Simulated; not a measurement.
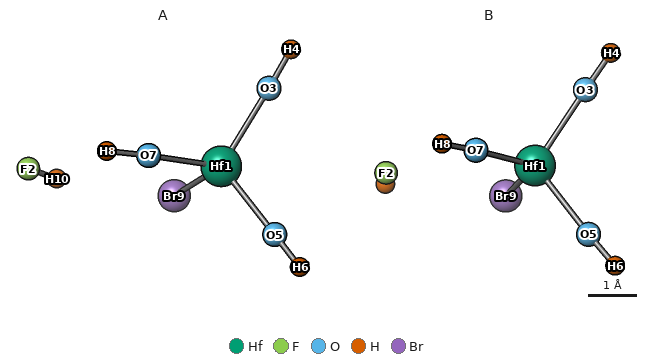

Two geometries of HfH₄O₃BrF, drawn at one scale. One is the start of a relaxation, the other its converged end. Style: ball-and-stick. Shown at a tilt.

Method: RHF/def2-SVP. Settings: no spin polarisation; force threshold 0.03 eV/Å; at most 50 steps.

Q: Which geometry has the lower energy?

A: Structure A is the relaxed one. The run was meant to prepare an end point of a later path (reaction) calculation, from a guessed geometry; whether the relaxed structure still is that end point isn't judged here. The largest move after the best rigid fit is that of F2, 0.67 Å. By element the largest moves are F 0.67 Å, H 0.59 Å, O 0.29 Å, Br 0.26 Å, Hf 0.26 Å. Some distances before and after: Hf1–F2 3.184 → 4.090 Å, Hf1–Br9 2.686 → 2.604 Å, Hf1–O3 1.917 → 1.923 Å, F2–H10 0.910 → 0.905 Å. Bond angles that change, for instance: O7–Hf1–Br9 126.6° → 105.0°, Hf1–O7–H8 170.8° → 163.6°, O5–Hf1–Br9 103.9° → 109.7°. After 16 geometry steps the energy has fallen by 3.98 kcal/mol. Largest force component: 0.38 eV/Å at the start, 0.016 eV/Å at the end. The forces were under the threshold at step 6 (counted from 0), but the run went on from there. Cost: 35 s on 4 threads of Arm Neoverse V2, with other jobs on the host, peak memory 0.37 GiB.

Limits of the set-up: the start holds two separate molecules, 2.7 Å apart at their closest, whose relative position is a soft coordinate and is computed without a dispersion correction; Hartree-Fock leaves out electron correlation.
